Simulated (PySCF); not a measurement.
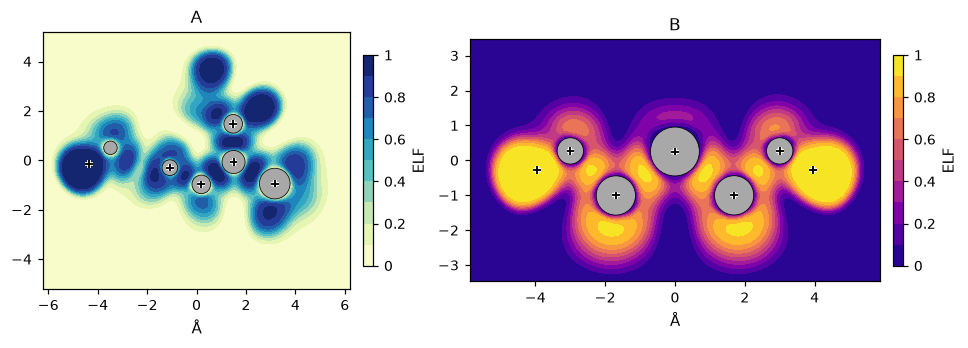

The electron localisation function of 2 systems, each on a plane through atoms (crosses mark nuclei in the plane; grey discs cover the cores).

Computed with PBE0/pcSseg-1, SCF density, gas phase, non-relativistic in PySCF 2.14.0.

System 1: C4H12B2NP (SMILES C=CB(P)CNBC), the plane of atoms C2, B3 and C5. Geometry: GFN2-xTB.

```
atom    x (Å)    y (Å)    z (Å)
   C  -1.1650   1.8332  -0.2748
   C  -1.8806   0.7663  -0.6327
   B  -1.6233  -0.6811  -0.1581
   P  -3.0958  -1.8639  -0.0774
   C  -0.1833  -1.2804   0.1405
   N   0.9612  -0.4664  -0.2339
   B   2.0039  -0.0511   0.5654
   C   3.1487   0.8682  -0.0360
   H  -1.4257   2.8348  -0.5818
   H  -0.2988   1.7414   0.3600
   H  -2.7578   0.9444  -1.2515
   H  -4.0140  -1.0426   0.5500
   H  -2.7631  -2.5767   1.0599
   H  -0.0985  -2.2664  -0.3474
   H  -0.0937  -1.4891   1.2130
   H   0.9157  -0.1802  -1.2019
   H   2.0196  -0.3853   1.6928
   H   3.2315   1.8038   0.5151
   H   2.9935   1.1187  -1.0839
   H   4.1203   0.3832   0.0440
```

System 2: C2H6Cl2S2Si (Si(SMe)2Cl2), the plane of atoms Si1, S7 and C8. Geometry: PBE0-D3(BJ)/def2-SVP.

```xyz
13

Si    0.1009   -0.0343    0.0727
S     0.1337    0.0399    2.1802
C    -1.6583    0.1670    2.4975
H    -2.0639    1.0952    2.0732
H    -1.7747    0.1823    3.5888
H    -2.1902   -0.7023    2.0874
S     2.1083   -0.1250   -0.5659
C     1.8318   -0.1535   -2.3691
H     1.2434   -1.0341   -2.6593
H     2.8265   -0.2114   -2.8297
H     1.3301    0.7660   -2.6992
Cl   -0.8637    1.6096   -0.7351
Cl   -0.9931   -1.6515   -0.6193
```

Question: Match each panel to its system.

Answer: Panel A is system 1, C4H12B2NP: the plane holds C, B, P, N and H. C–N (1.45 Å): the ELF peaks at about 0.95 between the atoms: a covalent bond. Panel B is system 2, C2H6Cl2S2Si: the plane holds Si, S, C and H. C–S (1.82 Å): the ELF peaks at about 0.90 between the atoms (localised, covalent bonding).

Of two timed runs behind this (PBE0/pcSseg-1 NMR shielding; inputs of 13 to 20 atoms), the shorter took 33 s of wall time and the longer 47 s, on one thread of Arm Neoverse V1. The hosts were shared, so the times are rough.
